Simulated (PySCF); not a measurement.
**C₁₀H₁₈O₂: NMR shifts at several levels of theory**

Aim: compute the NMR shifts of C₁₀H₁₈O₂ (`C=C(C)[C@@H]1CC[C@@](C)(O)[C@@H](O)C1`) at several levels, and see how far they spread and what each costs.

Computed with PySCF 2.14.0, with density-fitted response routines of our own, on a single molecule in the gas phase. Atoms count from 0, in the outputs and in this text.

**1. The starting structure**

30 atoms, charge 0, multiplicity 1; geometry from: GFN2-xTB.

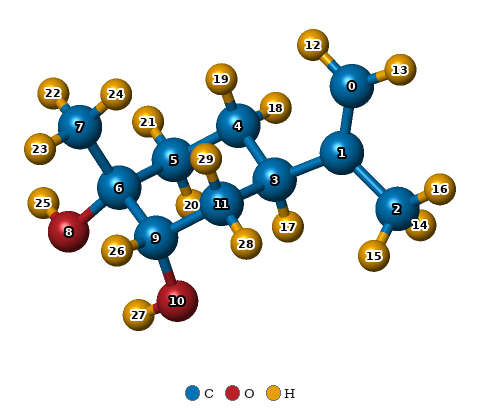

The starting geometry (carbon blue, oxygen red, hydrogen amber), atoms numbered.

**2. Geometry optimisation at PBE0-D3(BJ)/def2-SVP**

What the job is given:

```
{"job": {"xc": "PBE0", "basis": "def2-SVP", "d3": "d3bj", "grid": 1, "kind": "geom"}, "charge": 0, "multiplicity": 1}
C     -1.598600    -0.209800     2.980120
C     -1.827980     0.357750     1.806930
C     -2.927740     1.360390     1.622020
C     -1.011550     0.087900     0.566070
C     -0.491740    -1.344790     0.449490
C      0.240120    -1.525880    -0.876400
C      1.419170    -0.554180    -1.034770
C      2.583530    -0.909250    -0.109420
O      1.875130    -0.576340    -2.388860
C      0.939130     0.897960    -0.808000
O      0.094850     1.302990    -1.859230
C      0.174280     1.058620     0.503950
H     -0.819530    -0.934140     3.138960
H     -2.195290     0.029500     3.844450
H     -3.719400     0.934910     1.005130
H     -2.553020     2.245930     1.111740
H     -3.354910     1.656660     2.576510
H     -1.637430     0.293090    -0.308240
H     -1.328310    -2.044400     0.500940
H      0.183210    -1.571160     1.274840
H     -0.456100    -1.336360    -1.697110
H      0.602830    -2.553610    -0.971440
H      2.919300    -1.926770    -0.306970
H      3.413780    -0.229850    -0.290450
H      2.295980    -0.837440     0.933770
H      2.196720    -1.462020    -2.586360
H      1.832300     1.547080    -0.790860
H      0.502100     0.985320    -2.675390
H     -0.186680     2.086450     0.549420
H      0.840780     0.892300     1.350590
```

Output:

```text
step   0  E = -541.34781486  max force = 0.016069
step   1  E = -541.35052718  max force = 0.003790
step   2  E = -541.35080067  max force = 0.002289
step   3  E = -541.35100756  max force = 0.001961
step   4  E = -541.35117856  max force = 0.002109
step   5  E = -541.35134594  max force = 0.001523
step   6  E = -541.35144698  max force = 0.000638
step   7  E = -541.35146115  max force = 0.000677
step   8  E = -541.35145889  max force = 0.000557
step   9  E = -541.35146671  max force = 0.000494
step  10  E = -541.35147694  max force = 0.000425
optimisation converged
```

It took 4.1 min on 8 threads of AMD EPYC 7R43 (Zen 3), shared host.

Relaxation path:

```
step  energy from step 0 (eV)  largest force component (eV/Å)
   0                   0.0000                          0.8263
   1                  -0.0738                          0.1949
   2                  -0.0812                          0.1177
   3                  -0.0869                          0.1008
   4                  -0.0915                          0.1084
   5                  -0.0961                          0.0783
   6                  -0.0988                          0.0328
   7                  -0.0992                          0.0348
   8                  -0.0992                          0.0286
   9                  -0.0994                          0.0254
  10                  -0.0997                          0.0219
```

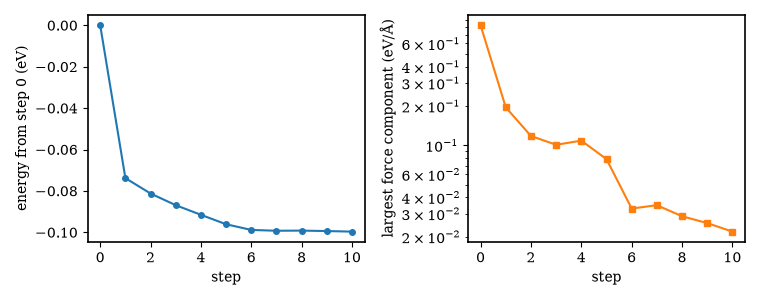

Energy and force, step by step.

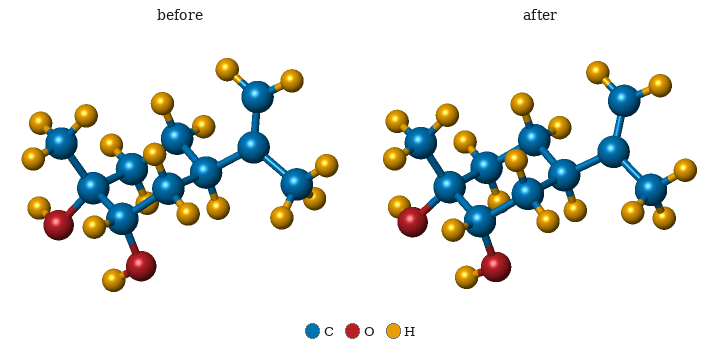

Before and after, at one scale.

Distances of close pairs at the start and the end, largest changes first:

```
  bond  before (Å)  after (Å)  change (Å)
C0–H12       1.076      1.092      +0.016
C0–H13       1.077      1.093      +0.016
 C0–C1       1.323      1.339      +0.016
C7–H24       1.084      1.099      +0.015
C4–H19       1.090      1.104      +0.014
C2–H15       1.089      1.102      +0.013
C2–H14       1.090      1.103      +0.013
C7–H22       1.090      1.102      +0.012
```

The final coordinates are the input of the step that follows.

```
                         at the end point                value
  point group (found at 0.08 Å tolerance)                   C1
rotational constants (GHz, main isotopes)  1.740, 0.600, 0.526
                        dipole moment (D)                 2.04
```

**3. Nuclear shieldings: PBE0/pcSseg-1**

What the job is given:

```
{"job": {"kind": "nmr", "xc": "PBE0", "basis": "pcSseg-1", "pop": false}, "charge": 0, "multiplicity": 1}
C     -1.939650    -0.448126     2.809501
C     -1.917374     0.329968     1.720179
C     -2.792060     1.544885     1.614513
C     -1.034977     0.057944     0.523597
C     -0.467804    -1.356612     0.450084
C      0.353609    -1.552851    -0.817772
C      1.498643    -0.546865    -0.952758
C      2.621292    -0.801897     0.042507
O      2.028015    -0.591783    -2.274677
C      0.939962     0.883843    -0.830273
O      0.130830     1.164685    -1.940110
C      0.108611     1.078632     0.426904
H     -1.324653    -1.345579     2.901540
H     -2.587591    -0.207576     3.656821
H     -3.490131     1.447171     0.765980
H     -2.201954     2.456393     1.426236
H     -3.380644     1.703962     2.528576
H     -1.653206     0.214581    -0.379609
H     -1.287037    -2.091690     0.485927
H      0.161364    -1.552376     1.335435
H     -0.297810    -1.422247    -1.696937
H      0.761631    -2.578638    -0.860339
H      3.051924    -1.802732    -0.120687
H      3.422390    -0.061157    -0.095939
H      2.279831    -0.753249     1.086090
H      2.145514    -1.514658    -2.523472
H      1.808679     1.574492    -0.800855
H      0.606055     0.785727    -2.693857
H     -0.287840     2.104600     0.404322
H      0.749310     1.002013     1.320503
```

Method: GIAO PBE0/pcSseg-1 NMR shielding, non-relativistic, gas phase.

Output:

```text
coarse grid: 24192 points
cycle   1  E = -541.3855488716  dE =  1.558e+00  |g| = 9.027e-01  |ddm| = 4.859e+00
cycle   2  E = -541.2846124271  dE =  1.009e-01  |g| = 1.192e+00  |ddm| = 1.943e+00
cycle   3  E = -541.5471772292  dE = -2.626e-01  |g| = 1.148e-01  |ddm| = 1.257e+00
cycle   4  E = -541.5494888662  dE = -2.312e-03  |g| = 4.571e-02  |ddm| = 1.411e-01
cycle   5  E = -541.5499680595  dE = -4.792e-04  |g| = 8.141e-03  |ddm| = 5.335e-02
cycle   6  E = -541.5499793931  dE = -1.133e-05  |g| = 3.782e-03  |ddm| = 1.196e-02
cycle   7  E = -541.5499827781  dE = -3.385e-06  |g| = 7.513e-04  |ddm| = 3.903e-03
final grid: 231192 points
cycle   8  E = -541.6480143145  dE = -1.277e-04  |g| = 1.419e-02  |ddm| = 7.168e-02
cycle   9  E = -541.6479737974  dE =  4.052e-05  |g| = 1.993e-02  |ddm| = 3.268e-02
cycle  10  E = -541.6480597845  dE = -8.599e-05  |g| = 2.091e-03  |ddm| = 1.976e-02
cycle  11  E = -541.6480607105  dE = -9.260e-07  |g| = 5.012e-04  |ddm| = 2.249e-03
cycle  12  E = -541.6480607585  dE = -4.794e-08  |g| = 2.378e-04  |ddm| = 6.453e-04
cycle  13  E = -541.6480607714  dE = -1.296e-08  |g| = 6.254e-05  |ddm| = 2.763e-04
cycle  14  E = -541.6480607723  dE = -8.895e-10  |g| = 8.761e-06  |ddm| = 7.011e-05
converged SCF energy = -541.6480607723

GIAO shielding tensors (ppm)
atom      isotropic    diamagn.    paramagn.     s11        s22        s33       span
  0 C       70.019     252.654    -182.635    -34.064     91.514    152.606    186.671
  1 C       23.997     258.958    -234.962   -101.966     18.319    155.637    257.603
  2 C      159.151     243.595     -84.444    137.971    153.770    185.713     47.742
  3 C      147.129     249.050    -101.921    131.662    143.145    166.580     34.918
  4 C      155.027     248.814     -93.788    145.880    155.800    163.400     17.519
  5 C      147.082     247.021     -99.939    129.803    144.602    166.840     37.037
  6 C      113.451     249.851    -136.400     91.067    103.451    145.834     54.767
  7 C      158.500     248.336     -89.836    140.177    149.770    185.552     45.375
  8 O      244.649     391.665    -147.016    205.809    247.459    280.680     74.871
  9 C      111.330     243.714    -132.384     94.561    102.362    137.067     42.506
 10 O      292.786     391.771     -98.985    276.356    278.759    323.244     46.888
 11 C      147.048     249.866    -102.817    130.931    149.523    160.691     29.760
 12 H       26.391      32.860      -6.470     23.455     23.682     32.034      8.579
 13 H       26.205      28.670      -2.465     23.895     24.480     30.239      6.344
 14 H       29.557      27.434       2.124     25.334     28.184     35.154      9.820
 15 H       29.111      28.683       0.428     23.904     30.043     33.385      9.481
 16 H       29.510      26.816       2.693     25.224     27.899     35.406     10.181
 17 H       29.004      34.182      -5.178     25.182     29.275     32.555      7.373
 18 H       29.891      32.427      -2.535     24.347     28.957     36.370     12.023
 19 H       29.985      34.225      -4.240     24.989     30.563     34.404      9.415
 20 H       29.292      32.459      -3.168     26.938     28.014     32.923      5.985
 21 H       30.249      32.778      -2.529     25.784     29.282     35.681      9.897
 22 H       30.531      30.710      -0.179     27.065     27.574     36.953      9.888
 23 H       30.131      30.250      -0.119     26.211     27.719     36.464     10.254
 24 H       29.742      31.534      -1.792     24.587     30.289     34.350      9.763
 25 H       31.115      33.545      -2.430     23.036     27.905     42.405     19.369
 26 H       27.720      32.547      -4.827     24.162     26.715     32.283      8.121
 27 H       28.529      34.097      -5.568     16.335     29.116     40.135     23.800
 28 H       29.124      32.791      -3.666     23.497     29.329     34.548     11.051
 29 H       30.414      33.685      -3.272     26.751     30.279     34.211      7.461
```

Run time: 62 s. Hardware: 8 threads of AMD EPYC 7R43 (Zen 3), shared host.

The references, computed at this level on geometries of the same kind, shield at (ppm): 1H TMS 31.27, 13C TMS 184.4, 17O H2O 334.6. Their shielding less the atom's gives the shift. The references are single molecules in the gas phase, so shifts against H2O, NH3, PH3, H3PO4 or CFCl3 are not on the usual liquid scales and can be off by tens of ppm. Atoms listed in one row are averaged.

```
        atoms                               environment  σ (ppm)  δ (ppm)  δ scaled to CDCl3
           C1           fully substituted alkene carbon     24.0    160.4              155.3
           C0                      terminal =CH2 carbon     70.0    114.4              110.6
           C9                        sp3 CH bonded to O    111.3     73.1               70.5
           C6  fully substituted sp3 carbon bonded to O    113.5     71.0               68.4
          C11                         sp3 CH2 in a ring    147.0     37.4               35.8
           C5                         sp3 CH2 in a ring    147.1     37.3               35.7
           C3                            allylic sp3 CH    147.1     37.3               35.7
           C4                         sp3 CH2 in a ring    155.0     29.4               28.0
           C7                             methyl carbon    158.5     25.9               24.7
           C2                     allylic methyl carbon    159.2     25.3               24.0
          H13        hydrogen on a terminal =CH2 carbon    26.20     5.06               5.01
          H12        hydrogen on a terminal =CH2 carbon    26.39     4.88               4.84
          H26         hydrogen on an sp3 CH bonded to O    27.72     3.55               3.58
          H27             hydrogen on an alcohol oxygen    28.53     2.74                  –
          H17             hydrogen on an allylic sp3 CH    29.00     2.26               2.36
          H28          hydrogen on an sp3 CH2 in a ring    29.12     2.14               2.25
          H20          hydrogen on an sp3 CH2 in a ring    29.29     1.98               2.09
H14, H15, H16      hydrogen on an allylic methyl carbon    29.39     1.87               1.99
          H18          hydrogen on an sp3 CH2 in a ring    29.89     1.38               1.52
          H19          hydrogen on an sp3 CH2 in a ring    29.99     1.28               1.43
H22, H23, H24               hydrogen on a methyl carbon    30.13     1.13               1.29
          H21          hydrogen on an sp3 CH2 in a ring    30.25     1.02               1.18
          H29          hydrogen on an sp3 CH2 in a ring    30.41     0.85               1.02
          H25             hydrogen on an alcohol oxygen    31.12     0.15                  –
           O8                            alcohol oxygen    244.6     89.9                  –
          O10                            alcohol oxygen    292.8     41.8                  –
```

The scaled column applies a straight-line fit of computed shieldings to shifts measured in CDCl3 (root-mean-square error 0.21 ppm for H, 2.0 ppm for C).

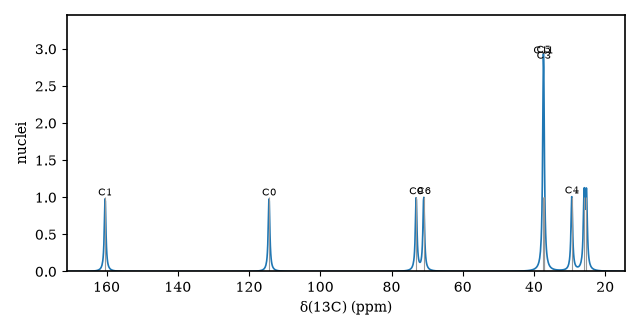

13C lines at the computed shifts, without couplings. Lines are broadened to a width of 0.54 ppm (Lorentzian).

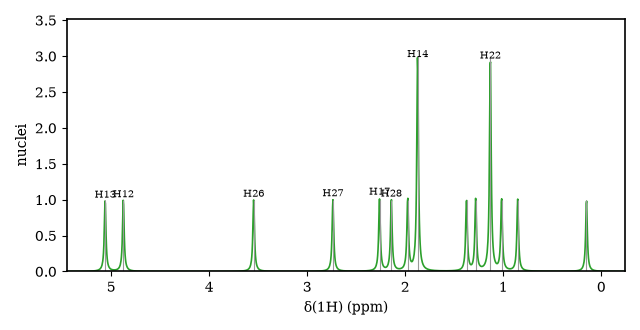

1H lines at the computed shifts, without couplings. Lines are broadened to a width of 0.02 ppm (Lorentzian).

Ring of atoms C3, C4, C5, C6, C9, C11: NICS(0) -3.5, NICS(1) -2.7, NICS(1)zz 2.4 ppm (means of both faces).

**4. Nuclear shieldings: PBE/pcSseg-1**

Settings changed since step 3:

```diff
@@ -1,2 +1,2 @@
-{"job": {"kind": "nmr", "xc": "PBE0", "basis": "pcSseg-1", "pop": false}, "charge": 0, "multiplicity": 1}
+{"job": {"kind": "nmr", "xc": "PBE", "basis": "pcSseg-1", "pop": false}, "charge": 0, "multiplicity": 1}
 C     -1.939650    -0.448126     2.809501
```

Method: GIAO PBE/pcSseg-1 NMR shielding, non-relativistic, gas phase.

Output:

```text
coarse grid: 24192 points
cycle   1  E = -541.1751437628  dE =  1.203e+00  |g| = 1.141e+00  |ddm| = 4.954e+00
cycle   2  E = -540.6460598403  dE =  5.291e-01  |g| = 1.966e+00  |ddm| = 3.506e+00
cycle   3  E = -541.4425412220  dE = -7.965e-01  |g| = 2.278e-01  |ddm| = 2.685e+00
cycle   4  E = -541.4517707300  dE = -9.230e-03  |g| = 8.924e-02  |ddm| = 3.101e-01
cycle   5  E = -541.4533790863  dE = -1.608e-03  |g| = 3.348e-02  |ddm| = 1.074e-01
cycle   6  E = -541.4535899291  dE = -2.108e-04  |g| = 1.738e-02  |ddm| = 4.411e-02
cycle   7  E = -541.4536666620  dE = -7.673e-05  |g| = 3.610e-03  |ddm| = 1.832e-02
cycle   8  E = -541.4536695498  dE = -2.888e-06  |g| = 9.694e-04  |ddm| = 4.577e-03
final grid: 231192 points
cycle   9  E = -541.5866202256  dE = -1.582e-04  |g| = 2.314e-02  |ddm| = 1.021e-01
cycle  10  E = -541.5863465007  dE =  2.737e-04  |g| = 4.236e-02  |ddm| = 6.077e-02
cycle  11  E = -541.5867376812  dE = -3.912e-04  |g| = 5.216e-03  |ddm| = 4.448e-02
cycle  12  E = -541.5867433679  dE = -5.687e-06  |g| = 1.301e-03  |ddm| = 6.061e-03
cycle  13  E = -541.5867436793  dE = -3.114e-07  |g| = 6.849e-04  |ddm| = 1.746e-03
cycle  14  E = -541.5867438015  dE = -1.222e-07  |g| = 1.255e-04  |ddm| = 7.556e-04
cycle  15  E = -541.5867438049  dE = -3.390e-09  |g| = 2.678e-05  |ddm| = 1.521e-04
cycle  16  E = -541.5867438050  dE = -1.298e-10  |g| = 1.202e-05  |ddm| = 4.242e-05
converged SCF energy = -541.5867438050

GIAO shielding tensors (ppm)
atom      isotropic    diamagn.    paramagn.     s11        s22        s33       span
  0 C       68.263     251.979    -183.716    -28.966     86.076    147.679    176.645
  1 C       20.443     258.367    -237.924    -99.317     11.168    149.477    248.795
  2 C      154.027     244.432     -90.405    131.722    148.293    182.067     50.346
  3 C      140.031     249.755    -109.724    123.853    136.409    159.831     35.978
  4 C      148.308     249.625    -101.317    138.983    148.780    157.161     18.178
  5 C      140.522     247.638    -107.115    122.206    137.550    161.811     39.605
  6 C      105.898     250.989    -145.090     82.677     95.655    139.364     56.687
  7 C      153.566     248.656     -95.090    133.893    144.717    182.088     48.194
  8 O      232.295     390.458    -158.163    192.389    230.920    273.577     81.188
  9 C      103.357     244.564    -141.207     85.225     94.674    130.172     44.947
 10 O      280.618     391.050    -110.432    265.760    270.316    305.779     40.018
 11 C      140.143     250.549    -110.406    123.264    141.853    155.311     32.047
 12 H       26.362      33.203      -6.841     23.590     23.726     31.770      8.180
 13 H       26.202      28.364      -2.162     24.018     24.720     29.869      5.851
 14 H       29.464      27.694       1.770     25.446     28.131     34.816      9.371
 15 H       28.970      29.171      -0.201     23.961     29.884     33.065      9.104
 16 H       29.478      26.519       2.959     25.501     27.973     34.959      9.458
 17 H       28.749      34.538      -5.789     25.155     28.983     32.108      6.952
 18 H       29.722      32.369      -2.646     24.427     28.983     35.756     11.329
 19 H       29.813      34.610      -4.796     24.937     30.490     34.013      9.076
 20 H       29.075      32.791      -3.716     26.943     27.917     32.366      5.423
 21 H       30.135      32.636      -2.500     25.940     29.394     35.072      9.132
 22 H       30.496      30.708      -0.213     27.255     27.664     36.568      9.313
 23 H       30.086      30.374      -0.288     26.397     27.861     35.999      9.602
 24 H       29.528      32.061      -2.533     24.516     30.110     33.957      9.441
 25 H       31.186      33.528      -2.342     23.586     28.212     41.760     18.173
 26 H       27.414      32.545      -5.131     23.874     26.631     31.738      7.864
 27 H       28.458      34.400      -5.942     16.540     29.407     39.426     22.886
 28 H       28.933      32.909      -3.977     23.569     29.289     33.940     10.372
 29 H       30.207      34.072      -3.866     26.695     30.310     33.615      6.920
```

Run time: 49 s. Hardware: 8 threads of AMD EPYC 7R43 (Zen 3), shared host.

This run: δ C1 159.6, C0 111.8, C9 76.7, C6 74.1, H13 4.99, H12 4.84 ppm.

**5. Shielding tensors: wB97X-D/pcSseg-1**

Settings changed since step 4:

```diff
@@ -1,2 +1,2 @@
-{"job": {"kind": "nmr", "xc": "PBE", "basis": "pcSseg-1", "pop": false}, "charge": 0, "multiplicity": 1}
+{"job": {"kind": "nmr", "xc": "wB97X-D", "basis": "pcSseg-1", "pop": false}, "charge": 0, "multiplicity": 1}
 C     -1.939650    -0.448126     2.809501
```

With the program's defaults for keys left out, this is: GIAO wB97X-D/pcSseg-1 NMR shielding, non-relativistic, gas phase.

Output:

```text
coarse grid: 24192 points
cycle   1  E = -541.8521612061  dE =  2.079e+00  |g| = 8.888e-01  |ddm| = 4.816e+00
cycle   2  E = -541.8503671395  dE =  1.794e-03  |g| = 9.650e-01  |ddm| = 1.477e+00
cycle   3  E = -542.0041742421  dE = -1.538e-01  |g| = 7.623e-02  |ddm| = 8.035e-01
cycle   4  E = -542.0052891367  dE = -1.115e-03  |g| = 3.307e-02  |ddm| = 9.353e-02
cycle   5  E = -542.0055578977  dE = -2.688e-04  |g| = 6.277e-03  |ddm| = 4.065e-02
cycle   6  E = -542.0055676711  dE = -9.773e-06  |g| = 1.786e-03  |ddm| = 8.378e-03
final grid: 231192 points
cycle   7  E = -542.1044246740  dE = -4.179e-04  |g| = 6.030e-03  |ddm| = 7.236e-02
cycle   8  E = -542.1044308602  dE = -6.186e-06  |g| = 4.903e-03  |ddm| = 1.473e-02
cycle   9  E = -542.1044355966  dE = -4.736e-06  |g| = 1.039e-03  |ddm| = 4.686e-03
cycle  10  E = -542.1044358405  dE = -2.439e-07  |g| = 4.540e-04  |ddm| = 1.781e-03
cycle  11  E = -542.1044358809  dE = -4.042e-08  |g| = 6.784e-05  |ddm| = 4.396e-04
cycle  12  E = -542.1044358826  dE = -1.712e-09  |g| = 2.768e-05  |ddm| = 1.767e-04
cycle  13  E = -542.1044358829  dE = -2.256e-10  |g| = 5.506e-06  |ddm| = 4.486e-05
converged SCF energy = -542.1044358829

GIAO shielding tensors (ppm)
atom      isotropic    diamagn.    paramagn.     s11        s22        s33       span
  0 C       69.361     252.947    -183.586    -37.126     92.788    152.422    189.547
  1 C       23.208     259.177    -235.970   -105.558     19.024    156.157    261.715
  2 C      159.394     243.339     -83.945    138.351    154.386    185.445     47.095
  3 C      147.900     249.218    -101.318    132.844    143.442    167.412     34.568
  4 C      155.542     248.997     -93.454    146.540    156.381    163.707     17.167
  5 C      147.415     247.437    -100.022    130.480    144.880    166.884     36.404
  6 C      113.290     249.542    -136.252     91.091    102.863    145.915     54.823
  7 C      158.155     248.357     -90.203    140.458    149.021    184.985     44.527
  8 O      248.647     392.418    -143.771    209.711    252.628    283.603     73.892
  9 C      111.776     244.108    -132.332     95.308    102.296    137.724     42.417
 10 O      296.125     392.692     -96.566    277.167    282.012    329.197     52.029
 11 C      147.443     250.179    -102.736    131.491    150.138    160.700     29.210
 12 H       26.508      33.059      -6.551     23.604     23.758     32.163      8.559
 13 H       26.324      28.748      -2.424     23.978     24.576     30.419      6.441
 14 H       29.688      27.569       2.119     25.464     28.370     35.232      9.767
 15 H       29.267      28.833       0.434     24.084     30.227     33.489      9.405
 16 H       29.628      26.810       2.817     25.286     28.036     35.562     10.276
 17 H       29.194      34.602      -5.408     25.366     29.477     32.739      7.374
 18 H       30.050      32.622      -2.572     24.533     29.097     36.520     11.986
 19 H       30.134      34.615      -4.481     25.168     30.683     34.551      9.383
 20 H       29.464      32.837      -3.373     27.098     28.201     33.093      5.995
 21 H       30.371      32.903      -2.532     25.910     29.388     35.814      9.904
 22 H       30.598      30.756      -0.158     27.140     27.655     36.997      9.856
 23 H       30.215      30.286      -0.072     26.304     27.791     36.549     10.244
 24 H       29.902      31.872      -1.969     24.788     30.443     34.475      9.687
 25 H       31.166      33.483      -2.317     23.005     27.975     42.519     19.514
 26 H       27.885      32.643      -4.758     24.344     26.892     32.419      8.075
 27 H       28.620      34.222      -5.602     16.443     29.088     40.330     23.886
 28 H       29.284      33.071      -3.787     23.698     29.460     34.694     10.996
 29 H       30.574      34.047      -3.473     26.943     30.381     34.399      7.456
```

Run time: 83 s. Hardware: 8 threads of AMD EPYC 7R43 (Zen 3), shared host.

In short: δ C1 161.3, C0 115.2, C9 72.8, C6 71.2, H13 5.06, H12 4.87 ppm.

(Part 1 of 2 ends here.)
